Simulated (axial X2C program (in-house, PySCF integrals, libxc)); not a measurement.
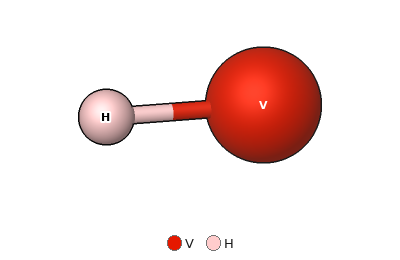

*The molecule at the reference distance of 1.740 Å.*

## Relativistic diatomic calculation for VH⁻

VH⁻, single determinant with M_S = 3/2 and |Λ| = 1 (not the lowest found). Computed at this level: PBE0, spin-free X2C-1e, V dyall-acv3z, H dyall-av3z (cores contracted) (axial X2C program (in-house, PySCF integrals, libxc)).

### The input
```
{"zs": [23, 1], "q": -1, "bas": ["dyall-acv3z", "dyall-av3z"], "levels": ["PBE0", "HF", "PW91"], "cc": true, "r0": 1.66, "thr": -2.0, "nmax": 90, "npts": 10, "nst": 2, "ntry": 6}
```

The line is the task of a batch: nuclear charges, charge, bases, the levels to run, a first guess of the distance and further settings. This report covers PBE0 without spin-orbit coupling. The log is that of the reference distance 1.74 Å, started from orbitals converged before.

Hardware: 1 thread of Arm Neoverse V1, 24 GiB of memory available, shared host.

The run was one of a batch that the task file lists, launched with:
```bash
python <driver script> task.json out
```

### The program's output
```
spin-free X2C-1e  PBE0
basis functions 151  fitting functions 810  grid points 5074
iter        total energy     max residual
   1       -949.608965838     2.18e-05
   2       -949.608965861     1.52e-05
   3       -949.608965864     2.57e-05
   4       -949.608965870     8.50e-06
converged
one-electron -1322.31803539  Coulomb 411.67705801  exact exchange -11.25669085  xc functional -34.70616883  nuclear repulsion 6.99487118
```

### The points of the curve

| R (Å) | E (hartree) | dipole (D; origin at the first atom, positive when the second is positive) | highest filled (eV) | lowest empty (eV) |
| --- | --- | --- | --- | --- |
| 1.514 | −949.597133 | 5.22 | 0.69 | 1.62 |
| 1.583 | −949.603491 | 4.89 | 0.69 | 1.63 |
| 1.636 | −949.606474 | 4.61 | 0.68 | 1.63 |
| 1.688 | −949.608225 | 4.32 | 0.67 | 1.64 |
| 1.740 | −949.608966 | 4.02 | 0.66 | 1.65 |
| 1.801 | −949.608801 | 3.65 | 0.64 | 1.66 |
| 1.862 | −949.607760 | 3.27 | 0.63 | 1.67 |
| 1.940 | −949.605455 | 2.76 | 0.60 | 1.68 |
| 2.036 | −949.601604 | 2.14 | 0.57 | 1.69 |

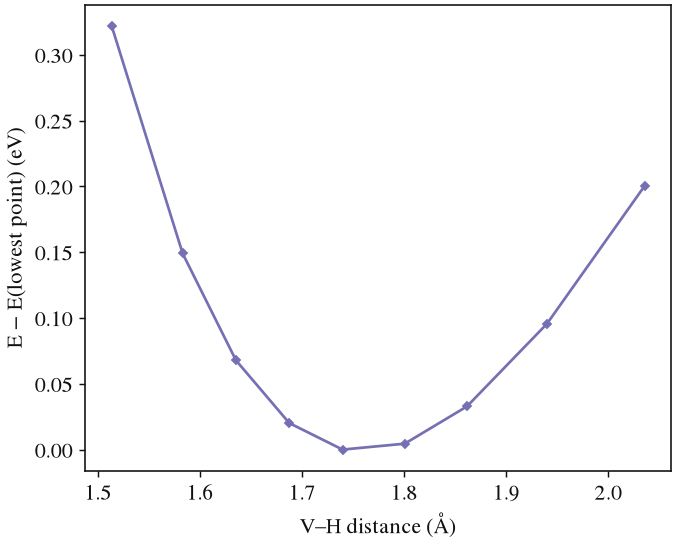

*Energy at 9 bond lengths, for one set of occupations held fixed; the line joins the points.*

A polynomial of degree 6 through 9 points gives rₑ = 1.760 Å, ωₑ = 1443 cm⁻¹, ωₑxₑ = 29 cm⁻¹ and Bₑ = 5.507 cm⁻¹. The minimum lies 2.12 eV below V + H⁻, each computed as one determinant at the same level.

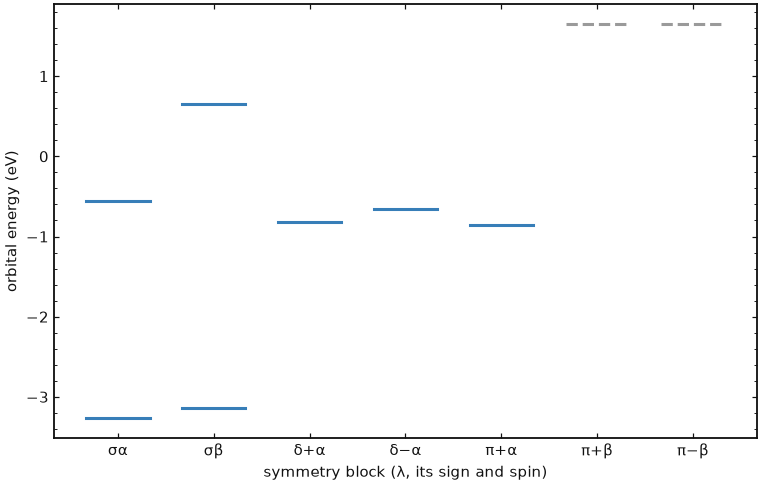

*Orbital energies near the frontier at 1.74 Å, filled (solid) and empty (dashed); a label such as π−α means λ = −1 and α spin.*

The highest filled orbital (σβ; 49 % V s, 42 % V p) lies at 0.66 eV, the lowest empty one (π−β; 100 % V p) at 1.65 eV. A filled level above zero is held only by the finite basis .

### Results in brief

```
                    quantity                                      value
                     outcome  converged; a filled level lies above zero
              bond length rₑ                                    1.760 Å
                          ωₑ                                  1443 cm⁻¹
       energy at the minimum                         −949.60902 hartree
   depth below the fragments                                    2.12 eV
largest ⟨S²⟩ along the curve                                       4.44
                   wall time                                      7.9 s
                 peak memory                                   0.47 GiB
```

### Remarks

The highest filled level (PBE0, up to 0.69 eV) lies above zero. That is common for anions, where the functional's self-interaction leaves the outer electrons unbound; only the finite basis holds them, so such levels depend on it. ⟨S²⟩ reaches 4.44 where a pure state of this multiplicity has 3.75, so the determinant is spin-contaminated. Limits: 9 of the 10 points asked for were kept.
